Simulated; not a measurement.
# CH4BI: interaction energy of a dimer with the counterpoise correction in Python

How strongly do two molecules of CH4BI bind, and how much of that is basis error? The task is the interaction energy of a dimer with the counterpoise correction, for CH4BI.

Computed with an electronic-structure code through its Python package. Level of theory: MP2/def2-SVP.

## Step 1: The system

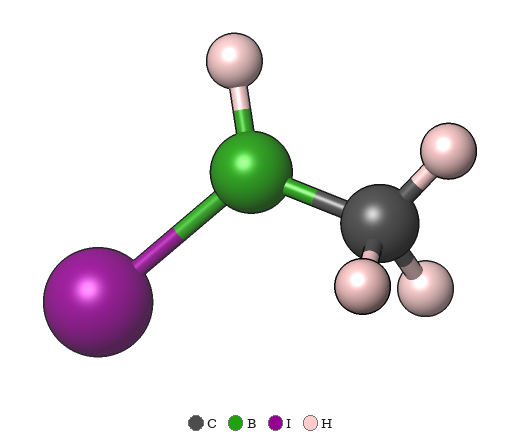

The structure that the script starts from, seen from a chosen angle (carbon dark grey, boron green, iodine purple, hydrogen pink).

The script holds or builds the structure itself.

## Step 2: The script

The input, dimer_ch4bi.py:

```python
import logging
import sys

import dft as az

logging.basicConfig(stream=sys.stdout, format="%(levelname)s %(message)s")
logger = logging.getLogger("ch4bi")
logger.setLevel(logging.INFO)

FIRST = [
    ("C", (-0.6223, -0.05, -0.3967)),
    ("B", (0.6468, -0.2495, 0.4337)),
    ("I", (1.8208, 1.468, 1.0975)),
    ("H", (-1.3086, 0.6145, 0.1822)),
    ("H", (-0.4165, 0.5247, -1.3636)),
    ("H", (-1.1387, -0.9642, -0.6584)),
    ("H", (1.0188, -1.3436, 0.7052)),
]
SECOND = [
    ("C", (-4.5834, -1.9999, -2.8087)),
    ("B", (-4.1858, -2.0727, -1.3333)),
    ("I", (-5.2781, -3.3634, 0.0486)),
    ("H", (-4.5446, -3.0358, -3.2246)),
    ("H", (-5.6723, -1.6782, -2.9442)),
    ("H", (-3.9672, -1.3447, -3.4103)),
    ("H", (-3.2928, -1.4085, -0.9205)),
]

def energy(atoms, ghosts=()):
    molecule = az.Crystal.molecule()
    for symbol, xyz in atoms:
        molecule = molecule.atom(symbol, xyz)
    calc = (
        molecule.calculation()
        .basis(gaussian="def2-SVP")
        .correlation("MP2")
    )
    deck = calc.input()
    if ghosts:
        deck = deck.set(az.key.basis.gaussian.ghost_atoms, [{"symbol": s, "position_ang": list(xyz)} for s, xyz in ghosts])
    return az.Session.from_dict(deck).plan().execute().report["free_energy_ev"]


def main() -> None:
    both = energy(FIRST + SECOND)
    alone = energy(FIRST) + energy(SECOND)
    ghosted = energy(FIRST, SECOND) + energy(SECOND, FIRST)
    logger.info(f"dimer {both:.6f} eV")
    logger.info(f"interaction, uncorrected   {96.485332 * (both - alone):8.3f} kJ/mol")
    logger.info(f"interaction, counterpoise  {96.485332 * (both - ghosted):8.3f} kJ/mol")
    logger.info(f"basis-set superposition    {96.485332 * (alone - ghosted):8.3f} kJ/mol")


if __name__ == "__main__":
    main()
```

## Step 3: What the engine is handed

The package turns the script's settings into the engine's input (first run):

```yaml
crystal:
  periodic: [false, false, false]
  atoms:
    - { symbol: C, position_ang: [-0.6223, -0.05, -0.3967] }
    - { symbol: B, position_ang: [0.6468, -0.2495, 0.4337] }
    - { symbol: I, position_ang: [1.8208, 1.468, 1.0975] }
    - { symbol: H, position_ang: [-1.3086, 0.6145, 0.1822] }
    - { symbol: H, position_ang: [-0.4165, 0.5247, -1.3636] }
    - { symbol: H, position_ang: [-1.1387, -0.9642, -0.6584] }
    - { symbol: H, position_ang: [1.0188, -1.3436, 0.7052] }
    - { symbol: C, position_ang: [-4.5834, -1.9999, -2.8087] }
    - { symbol: B, position_ang: [-4.1858, -2.0727, -1.3333] }
    - { symbol: I, position_ang: [-5.2781, -3.3634, 0.0486] }
    - { symbol: H, position_ang: [-4.5446, -3.0358, -3.2246] }
    - { symbol: H, position_ang: [-5.6723, -1.6782, -2.9442] }
    - { symbol: H, position_ang: [-3.9672, -1.3447, -3.4103] }
    - { symbol: H, position_ang: [-3.2928, -1.4085, -0.9205] }
basis:
  gaussian:
    orbitals: def2-SVP
correlation:
  method: mp2
```

## Step 4: Launch

The run is started by

```console
> python dimer_ch4bi.py
```

Output:

```text
INFO dimer -19693.209820 eV
INFO interaction, uncorrected     -0.614 kJ/mol
INFO interaction, counterpoise     1.127 kJ/mol
INFO basis-set superposition       1.741 kJ/mol
```

Wall time 14 s (1 thread of Arm Neoverse V1, shared host); peak memory 0.41 GiB.

## Step 5: Inputs of later runs

The engine's inputs for some of the other runs:

Run 2, against run 1:

```diff
@@ -11,7 +10,0 @@
-    - { symbol: C, position_ang: [-4.5834, -1.9999, -2.8087] }
-    - { symbol: B, position_ang: [-4.1858, -2.0727, -1.3333] }
-    - { symbol: I, position_ang: [-5.2781, -3.3634, 0.0486] }
-    - { symbol: H, position_ang: [-4.5446, -3.0358, -3.2246] }
-    - { symbol: H, position_ang: [-5.6723, -1.6782, -2.9442] }
-    - { symbol: H, position_ang: [-3.9672, -1.3447, -3.4103] }
-    - { symbol: H, position_ang: [-3.2928, -1.4085, -0.9205] }
```

Run 3, against run 1:

```diff
@@ -4,7 +3,0 @@
-    - { symbol: C, position_ang: [-0.6223, -0.05, -0.3967] }
-    - { symbol: B, position_ang: [0.6468, -0.2495, 0.4337] }
-    - { symbol: I, position_ang: [1.8208, 1.468, 1.0975] }
-    - { symbol: H, position_ang: [-1.3086, 0.6145, 0.1822] }
-    - { symbol: H, position_ang: [-0.4165, 0.5247, -1.3636] }
-    - { symbol: H, position_ang: [-1.1387, -0.9642, -0.6584] }
-    - { symbol: H, position_ang: [1.0188, -1.3436, 0.7052] }
```

Run 5, against run 1:

```diff
@@ -4,7 +3,0 @@
-    - { symbol: C, position_ang: [-0.6223, -0.05, -0.3967] }
-    - { symbol: B, position_ang: [0.6468, -0.2495, 0.4337] }
-    - { symbol: I, position_ang: [1.8208, 1.468, 1.0975] }
-    - { symbol: H, position_ang: [-1.3086, 0.6145, 0.1822] }
-    - { symbol: H, position_ang: [-0.4165, 0.5247, -1.3636] }
-    - { symbol: H, position_ang: [-1.1387, -0.9642, -0.6584] }
-    - { symbol: H, position_ang: [1.0188, -1.3436, 0.7052] }
@@ -20,0 +14,8 @@
+    ghost_atoms:
+      - { symbol: C, position_ang: [-0.6223, -0.05, -0.3967] }
+      - { symbol: B, position_ang: [0.6468, -0.2495, 0.4337] }
+      - { symbol: I, position_ang: [1.8208, 1.468, 1.0975] }
+      - { symbol: H, position_ang: [-1.3086, 0.6145, 0.1822] }
+      - { symbol: H, position_ang: [-0.4165, 0.5247, -1.3636] }
+      - { symbol: H, position_ang: [-1.1387, -0.9642, -0.6584] }
+      - { symbol: H, position_ang: [1.0188, -1.3436, 0.7052] }
```

## Step 6: Run by run

One row for each of the 5 runs:

```csv
run,system,ghost atoms,energy (eV),iterations in all,CPU time (s)
1,C2H8B2I2,not set,-19693.2098,14,6.1
2,CH4BI,not set,-9846.6017,13,0.9
3,CH4BI,not set,-9846.6017,13,0.9
4,CH4BI,a list of 7,-9846.6111,13,2.9
5,CH4BI,a list of 7,-9846.6104,13,2.9
```

Totals carry meaning only in balanced differences at one level of theory.

## Step 7: Summary of results

| quantity | value |
| --- | --- |
| interaction energy, uncorrected | -0.614 kJ/mol |
| interaction energy, counterpoise | 1.127 kJ/mol |
| runs compared | 5 |

What this shows: The counterpoise correction turns the binding into repulsion: what looked like attraction was the basis set's error. Uncorrected it is -0.614 kJ/mol, with the counterpoise correction 1.127 kJ/mol; the difference, 1.741 kJ/mol, is the superposition error. The sign changes with the correction, so this basis doesn't settle it. The dimer is a generated trial pose of unrelaxed monomers, not a minimum, so the figure is no binding energy, and the basis set is small. def2 sets replace the cores of elements past krypton by effective core potentials.
